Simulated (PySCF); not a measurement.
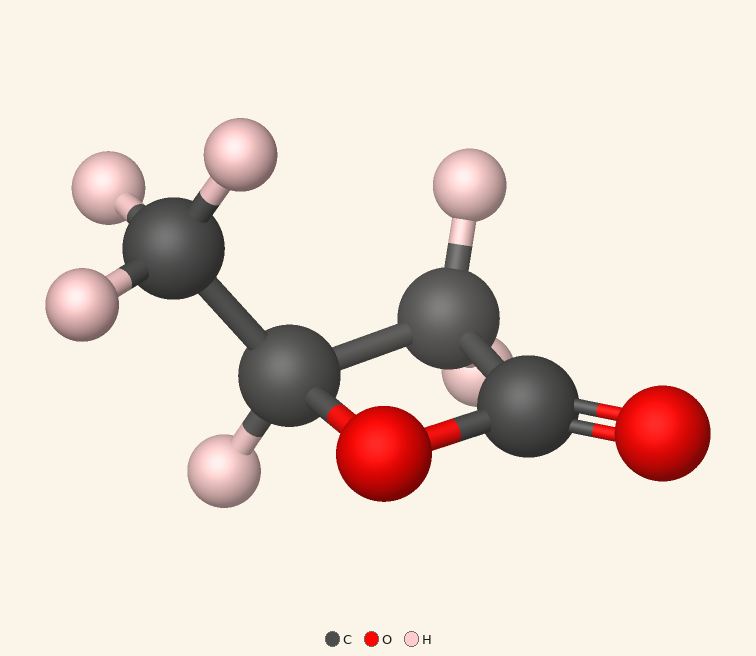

Rendered structure (ball-and-stick style).

Identify the structure.

Formula C4H6O2. As SMILES it reads `C[C@H]1CC(=O)O1`. Independent rings (smallest set): 1 of 4 members. Among its groups: ester. The point group is C1. Coordination, clear cases only: 1 C tetrahedral; 1 O bent.

The parts below concern this one geometry. Atoms keep their numbers from picture to picture. Computed geometry: PBE0-D3(BJ)/def2-SVP optimisation. No frequency run is at hand to confirm it as a minimum.

NMR shielding

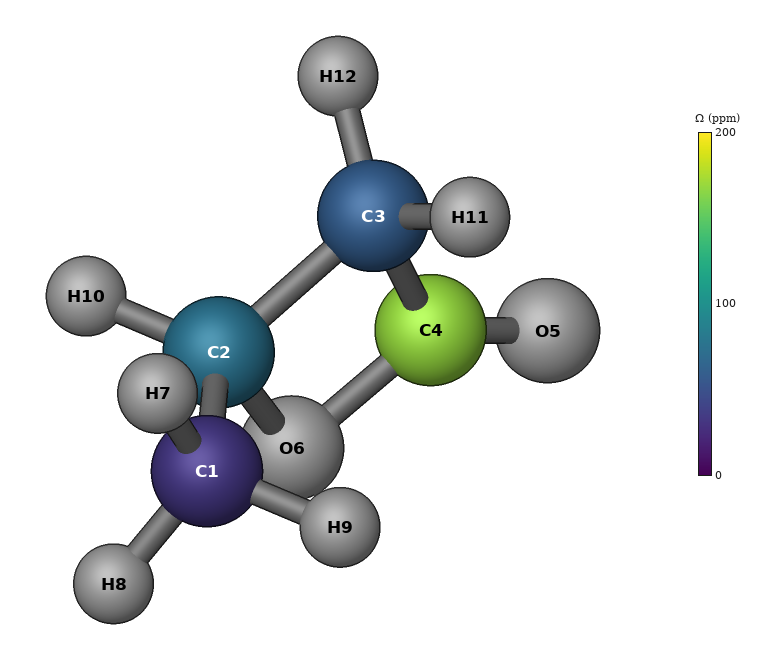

The C atoms are coloured by the span of their shielding tensor. No frequency run is at hand to confirm it as a minimum. Method: GIAO PBE0/pcSseg-1 NMR shielding, non-relativistic, IEF-PCM acetonitrile (PySCF 2.14.0). Principal shieldings σ11 ≤ σ22 ≤ σ33, span Ω = σ33 − σ11, skew κ = 3(σiso − σ22)/Ω.

**Which C atom has the most anisotropic shielding?**

C4, with a span of 169 ppm.

Give the shielding tensors of the C atoms.

| atom | σ11 | σ22 | σ33 | σiso | Ω | κ |
| --- | --- | --- | --- | --- | --- | --- |
| C1 | 151.0 | 155.6 | 183.1 | 163.2 | 32.1 | 0.71 |
| C2 | 77.6 | 118.6 | 152.9 | 116.4 | 75.3 | −0.09 |
| C3 | 106.2 | 141.1 | 165.5 | 137.6 | 59.2 | −0.18 |
| C4 | −93.7 | 46.8 | 75.0 | 9.4 | 168.7 | −0.67 |

Shieldings and span in ppm.

Electronic properties

No frequency run is at hand to confirm it as a minimum. Level of theory: CAM-B3LYP/def2-SVPD in acetonitrile (IEF-PCM) (PySCF 2.14.0). Excitations: vertical, linear response.

**What is the dipole moment?**

6.02 D.

**Estimate the mean static polarisability.**

68.2 bohr³.

**What is the HOMO–LUMO gap?**

11.10 eV.

**Give the brightest of the 6 lowest singlets at this level.**

7.97 eV.

Ring current

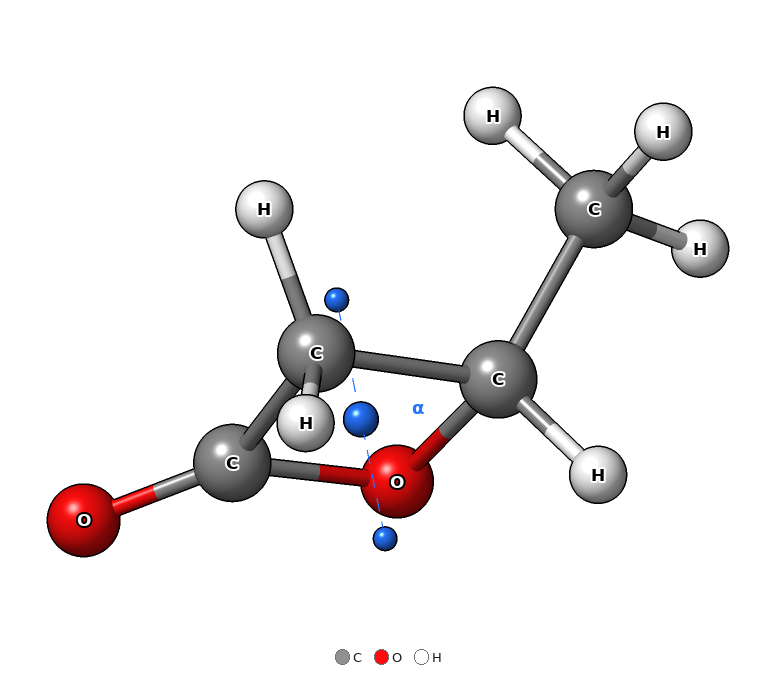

The small points mark where nucleus-independent chemical shifts (NICS) were computed: at the centre of each lettered ring and 1 Å above and below it. No frequency run is at hand to confirm it as a minimum. Level of theory: GIAO PBE0/pcSseg-1 NMR shielding, non-relativistic, IEF-PCM chloroform (PySCF 2.14.0).

Give NICS(0), NICS(1) and the out-of-plane component NICS(1)zz for each ring (means of the two sides).

```tsv
ring	members	NICS(0)	NICS(1)	NICS(1)zz
α	C3O	−3.1	−2.1	−1.2
```

Values in ppm.

Wall times with 12 atoms in the input: PBE0/pcSseg-1 NMR shielding (2 runs), 24 to 29 s each; TDDFT CAM-B3LYP/def2-SVPD, 45 s; PBE0-D3(BJ)/def2-SVP geometry optimisation, 54 s. They ran on one thread (processor not recorded). Each time covers all that its run computed.
